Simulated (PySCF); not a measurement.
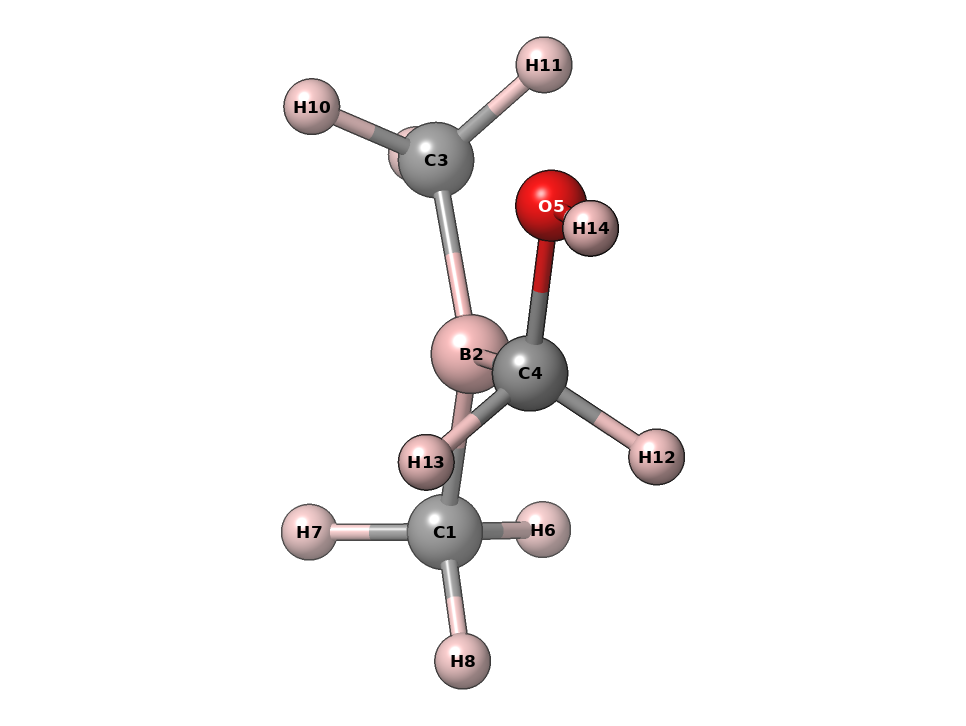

B2 lies behind C4. The molecule seen a little off the C4–B2 bond, C4 in front. Depth is shown by fading: the farther an atom, the more it takes the colour of the background. The geometry was computed by an optimisation with PBE0-D3(BJ)/def2-SVP. No frequency run is at hand to confirm it as a minimum.

What is the torsion angle O5–C4–B2–C1? The sign is positive where the front bond must turn clockwise to cover the back bond.

179°, antiperiplanar (anti).

Time and hardware: the PBE0-D3(BJ)/def2-SVP geometry optimisation behind this (14 atoms in its input) took 23 s on one thread of Arm Neoverse V1, with a peak memory of 0.48 GiB. The host was shared with other jobs.
